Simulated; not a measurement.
# AlCl5: the cost of one run

Computed with an electronic-structure code (DFT PBE, scalar-relativistic, plane waves, PAW, unless a step's input says otherwise).

## 1. The structure to begin with

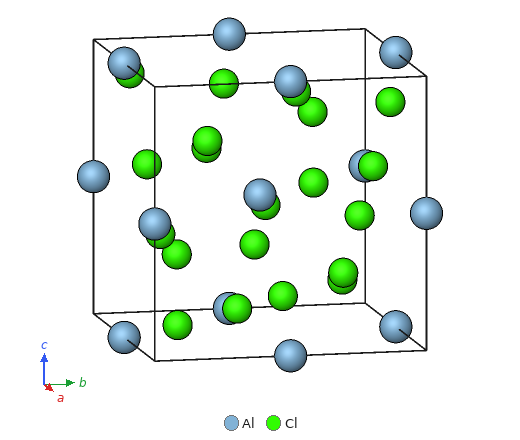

Start, viewed slightly off an axis; aluminium light blue, chlorine green. The cell drawn here is the conventional one.

Structure file:

```
Al Cl
1.0
     0.00000    4.48560    4.48560
     4.48560    0.00000    4.48560
     4.48560    4.48560    0.00000
Al Cl
1 5
Cartesian
  4.4856 4.4856 4.4856
  0.9734 0.9734 0.9734
  3.5122 3.5122 0.9734
  3.5122 0.9734 3.5122
  0.9734 3.5122 3.5122
  6.7284 6.7284 6.7284
```

Recipe of the guess: random cell by space group and Wyckoff sites (F-43m, No. 216). Its size is a rough estimate.

## 2. The guess as it stands, on a coarse mesh

input.yaml

```yaml
crystal:
  lattice:
    - [0.0, 4.48560242, 4.48560242]
    - [4.48560242, 0.0, 4.48560242]
    - [4.48560242, 4.48560242, 0.0]
  atoms:
    - { symbol: Al, position: [0.5, 0.5, 0.5] }
    - { symbol: Cl, position: [0.10850423, 0.10850423, 0.10850423] }
    - { symbol: Cl, position: [0.10850423, 0.10850423, 0.67448732] }
    - { symbol: Cl, position: [0.10850423, 0.67448732, 0.10850423] }
    - { symbol: Cl, position: [0.67448732, 0.10850423, 0.10850423] }
    - { symbol: Cl, position: [0.75, 0.75, 0.75] }
basis:
  ecutwfc: 420
kpoints:
  mp_grid: { grid: [4, 4, 4] }
hamiltonian:
  xc: pbe
scf:
  occupations: { method: gaussian, width: 0.1 }
  lower_state_search: "off"
output:
  forces: true
  stress: true
  eigenvalues: true
```

On the command line:

```console
> dft run input.yaml --threads 1 --pin off --max-ram 2560MiB --backend cpu --events-out ev --progress --plain --runs-dir out
```

Q: Estimate wall time and peak memory on 1 thread of Intel Xeon Platinum 8259CL at 2.50GHz (Skylake/Cascade Lake), shared host.

About 3 s, with a peak of 0.41 GiB.
